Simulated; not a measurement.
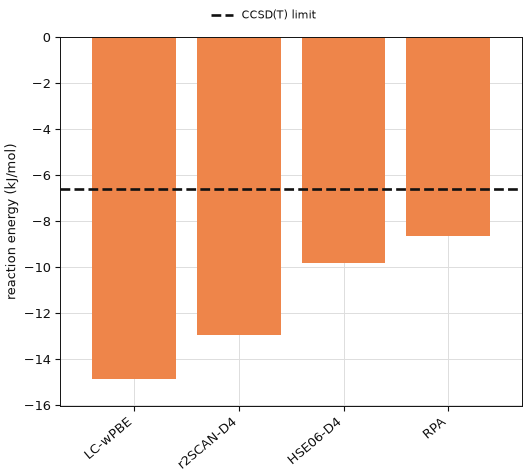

Electronic reaction energy of C₂H₈GaN (C[N](C)[GaH2]) + CH₄O (CO) → CH₅GaO (C[O][GaH2]) + C₂H₇N (CNC) (SMILES in brackets) at several levels (functionals in def2-TZVPP unless a basis is named), isolated molecules at PBE0-D4 triple-zeta geometries, minima by their frequencies, no zero-point or thermal terms. The line is frozen-core CCSD(T) at the basis limit (MP2 extrapolated from triple and quadruple zeta, plus CCSD(T) less MP2 in a smaller set). RPA holds a correlation term that converges slowly with the basis, so part of the distance to the limit is basis error. No dispersion term is added to LC-wPBE.

What range do the values span, the line included?

Answer. From −14.9 kJ/mol (LC-wPBE) to −6.6 kJ/mol (CCSD(T) limit).

Which level comes closest to the line (CCSD(T) limit), and which misses most?

Answer. Closest RPA (−8.7 kJ/mol), against −6.6 kJ/mol; farthest LC-wPBE (−14.9 kJ/mol).

Known limits of this run: no scalar relativity up to krypton; outer-core shells are correlated without core-valence functions, which makes the correlated values less sure.
